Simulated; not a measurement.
# C$_{4}$H$_{8}$FNSi: what the fields show

The calculation's input:

```
crystal:
  periodic: [false, false, false]
  atoms:
    - {symbol: C, position_ang: [0.533716, 0.721513, -2.683243]}
    - {symbol: C, position_ang: [2.243976, 1.035549, -0.079938]}
    - {symbol: C, position_ang: [1.305707, 1.572010, 1.009044]}
    - {symbol: C, position_ang: [-0.094587, 1.226278, 0.784862]}
    - {symbol: F, position_ang: [3.290863, 1.404377, -2.658039]}
    - {symbol: "N", position_ang: [-1.195797, 0.945444, 0.564777]}
    - {symbol: Si, position_ang: [1.901385, 1.643228, -1.832151]}
    - {symbol: H, position_ang: [-0.412225, 0.838280, -2.131388]}
    - {symbol: H, position_ang: [0.388145, 1.091939, -3.709344]}
    - {symbol: H, position_ang: [0.767634, -0.353337, -2.734641]}
    - {symbol: H, position_ang: [1.658287, 3.116663, -1.798513]}
    - {symbol: H, position_ang: [3.275261, 1.336534, 0.168260]}
    - {symbol: H, position_ang: [2.235768, -0.067242, -0.077679]}
    - {symbol: H, position_ang: [1.591987, 1.189424, 2.002512]}
    - {symbol: H, position_ang: [1.369655, 2.671430, 1.071593]}
basis:
  gaussian: {orbitals: def2-SVPD}
hamiltonian: {xc: pbe0}
output: {forces: true, orbitals: {seedname: orbitals}}
```

Command:

```sh
dft run input.yaml --threads 4 --pin off --max-ram 7830MiB --events-out events.jsonl --progress --plain --runs-dir runs
```

Geometry: PBE0-D3(BJ)/def2-SVP.

Theory: isolated molecule in a Gaussian basis; Kohn-Sham density functional theory, functional PBE0.

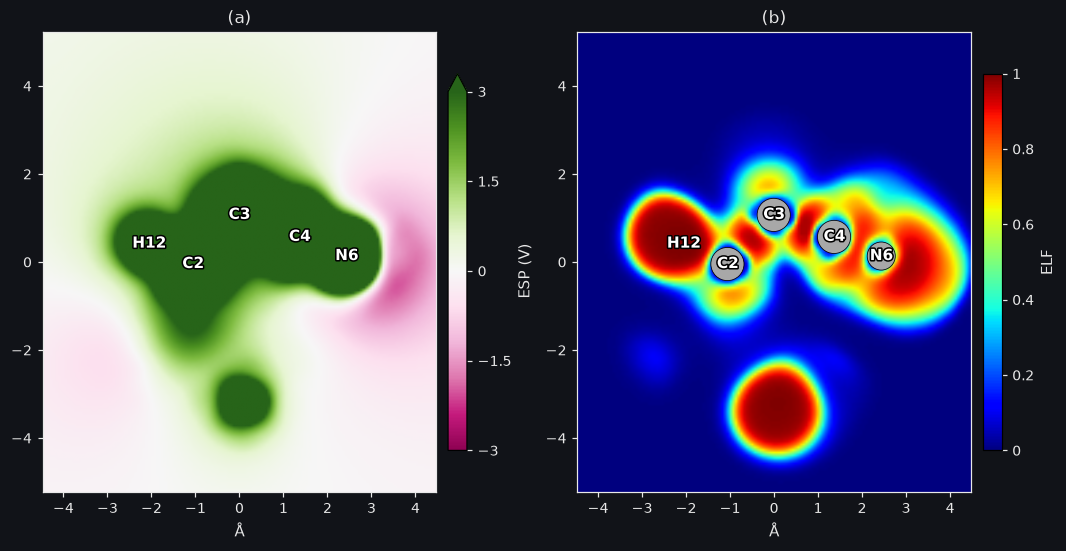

Figure 1. (a) molecular electrostatic potential; (b) ELF on the plane of atoms C2, C3 and C4. Grey discs cover the atomic cores in the ELF map.

Interpret the plot.

- The plane passes through C, N and H nuclei.
- C–N (1.16 Å): the ELF peaks at about 0.85 between the atoms: a multiple bond.
- C–C (1.46 Å): the ELF peaks at about 0.95 between the atoms, as expected for a covalent bond.
- C–H (1.10 Å): the ELF climbs to about 1 towards the hydrogen, as it does in any bond to H; a covalent bond by its length.
- C–C (1.53 Å): the ELF peaks at about 0.95 between the atoms (a covalent bond).
- The ELF also peaks beside N6, away from the bonds: lone-pair regions.
- In this plane, outside the dense part of the molecule, the potential is most negative (−2.0 V) near N6.

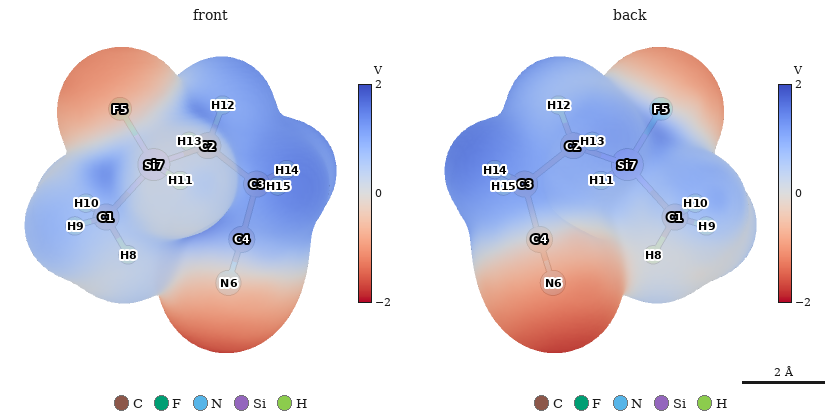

Figure 2. The electrostatic potential painted on the density surface at 0.002 e/bohr³, seen from the front and from behind; red is negative and blue positive.

Where is the surface potential most negative and most positive?

The most negative region (about −1.7 V) lies over N6, the most positive (about +1.5 V) over H14 and H15. N6 is a likely acceptor of a hydrogen bond.

How polar is the molecule by this calculation?

Its dipole moment is 2.44 D.

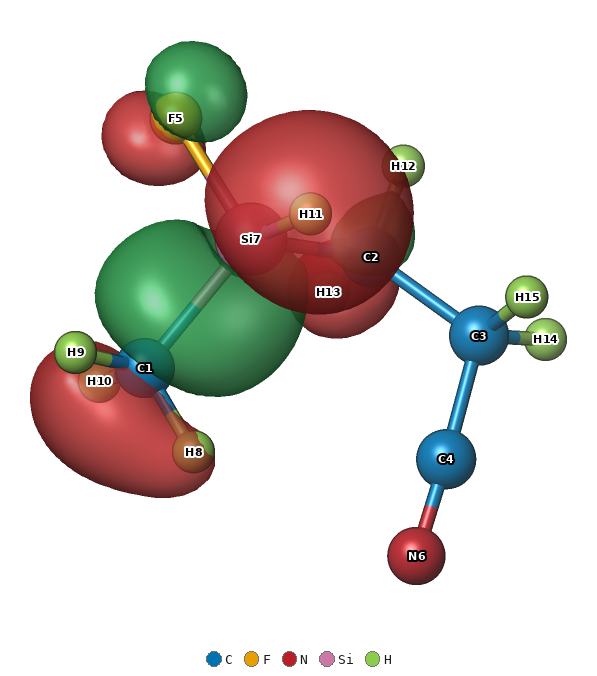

Figure 3. The HOMO−1 at ±0.1 Å⁻³ᐟ² (green and red are the two phases), seen at a tilt.

What is the character of this orbital?

Its weight (Hirshfeld) is mainly on Si7 (about 25 %), C1 (about 25 %), H11 (about 25 %) and F5 (about 10 %). Its energy is −9.28 eV.

Time and hardware: the run behind this (15 atoms in its input) took 5.1 s (wall time) on 4 threads of Arm Neoverse V1. The host was shared with other jobs. The program was a development build.
